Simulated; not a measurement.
```yaml
atoms:
  - { symbol: O, position_ang: [-2.2731, -0.6315, 0.1276] }
  - { symbol: C, position_ang: [-1.2755, 0.0381, -0.1071] }
  - { symbol: C, position_ang: [0.0708, -0.4584, 0.2137] }
  - { symbol: C, position_ang: [1.1319, 0.2975, -0.0558] }
  - { symbol: F, position_ang: [2.3770, -0.1279, 0.2255] }
  - { symbol: H, position_ang: [-1.3357, 1.0387, -0.5669] }
  - { symbol: H, position_ang: [0.1531, -1.4379, 0.6655] }
  - { symbol: H, position_ang: [1.1516, 1.2814, -0.5024] }
```

Not at a stationary point (largest force 1.7 eV/Å).

Method: SCF PBE0, Gaussian basis.

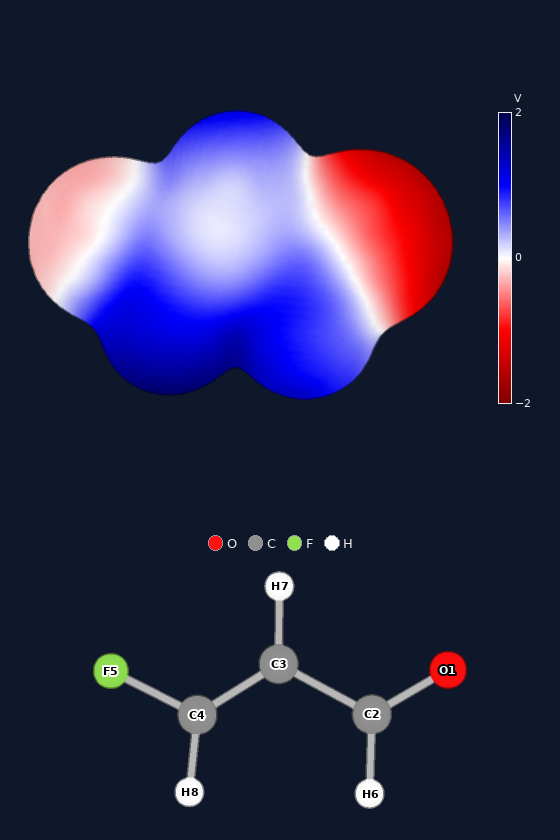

C3H3FO. The electrostatic potential painted on the density surface at 0.002 e/bohr³, seen across its widest extent; the colour scale runs from red (negative) to blue (positive). The bare structure is drawn below in the same view.

Describe the electrostatic potential map.

The most negative region (about −1.6 V) lies over O1, the most positive (about +1.8 V) over H8. O1 is a likely acceptor of a hydrogen bond.

Time and hardware: the run behind this (8 atoms in its input) took 2.7 s of wall time on one thread of Arm Neoverse V1. The host was shared, and the program was a development build.
